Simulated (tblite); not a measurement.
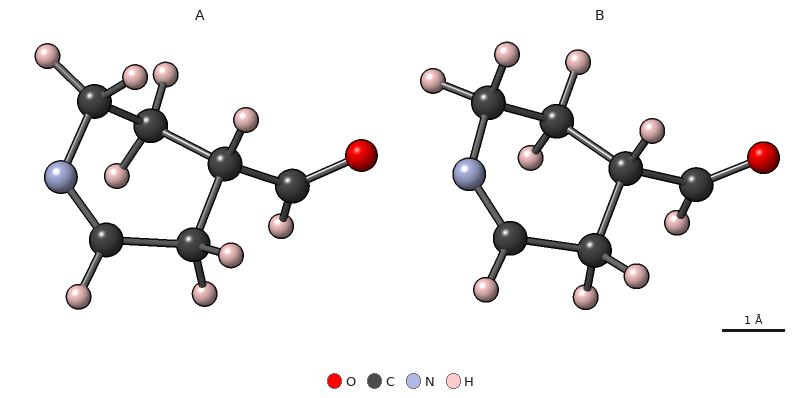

Two geometries of C$_{6}$H$_{9}$NO (charge +1, multiplicity 2), drawn at one scale. One is the start of a relaxation, the other its converged end. A ball-and-stick model, seen at a tilt.

Level of theory: tblite, GFN2-xTB geometry optimisation, gas phase. 

Question: Which geometry has the lower energy?

Answer: Structure B is the relaxed one. The atom that moves furthest after the best rigid fit is an H atom (0.61 Å). Largest moves by element: H 0.61 Å, C 0.22 Å, N 0.21 Å, O 0.10 Å. Near-neighbour distances that change, for instance: C–C 1.486 → 1.549 Å, C–O 1.239 → 1.179 Å, C–C 1.467 → 1.517 Å, C–C 1.507 → 1.554 Å. Among the angles between lasting bonds that change: C–N–C 119.4° → 128.9°, C–C–H 121.4° → 113.3°, C–C–H 112.6° → 105.7°. The energy falls by 75.2 kJ/mol in 65 geometry steps.

The GFN2-xTB geometry optimisation behind this (17 atoms in its input) took 0.41 s on one thread of Arm Neoverse V1, with a peak memory of 0.18 GiB. The host was shared with other jobs, which can slow a run.
